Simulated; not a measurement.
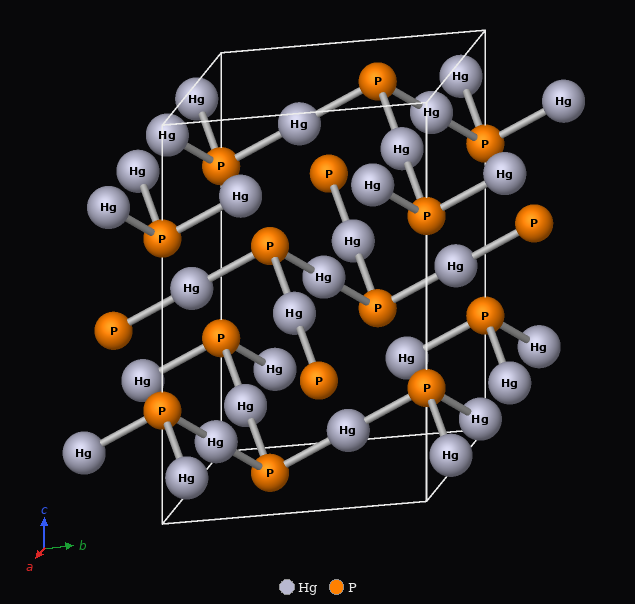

Ball-and-stick model, viewed slightly off an axis. The wireframe shows the conventional unit cell. Bonded atoms from the next cells complete the picture.

Hg3P2, space group R-3m (No. 166), a = 7.237 Å, b = 7.237 Å, c = 10.798 Å, α = 90.00°, β = 90.00°, γ = 120.00°. The cell started as a structure type filled with these elements by a generator (whether the compound takes this form wasn't checked). Earlier steps of the study may have refined or changed the cell and positions. The program was used for an electronic-structure calculation on it.

This one geometry was computed with an electronic-structure code (DFT, plane waves, PAW) at three levels of theory: PBE with spin-orbit coupling, LDA and PBE.

> Which level gives the highest pressure at this volume, and what does that say about its equilibrium volume?

Highest: PBE (0.0 GPa), which points to the largest equilibrium volume. Lowest, with the smallest volume: LDA (-3.5 GPa). Levels within 0.5 GPa of each other can't be told apart.

> How does the band gap change with the level of theory?

LDA: a gap of 1.62 eV, indirect; PBE with spin-orbit coupling: a gap of 1.66 eV, indirect; PBE: a gap of 1.80 eV, indirect.

> Collect the results in a table.

| level | cutoff (eV) | k-mesh of the run's cell | gap (eV) | pressure (GPa) |
| --- | --- | --- | --- | --- |
| PBE with spin-orbit coupling | 420 | 6×6×6 | 1.66 | -0.5 |
| LDA | 420 | 6×6×6 | 1.62 | -3.5 |
| PBE | 420 | 6×6×6 | 1.80 | 0.0 |

Gaps are taken on the k-mesh, the band path or extra points of each run.

Wall time of the runs with 5 atoms in the input: LDA single point, 98 s; PBE single point, 1.7 min; PBE single point with spin-orbit coupling, 4.8 min. They ran on one thread of Arm Neoverse V1. Launch command: `dft run input.yaml --threads 1 --pin off --max-ram 2560MiB --backend cpu --events-out ev --progress --plain --runs-dir out`. The times give a sense of scale, and aren't a controlled comparison. The hosts were shared with other jobs. The program was a development build.
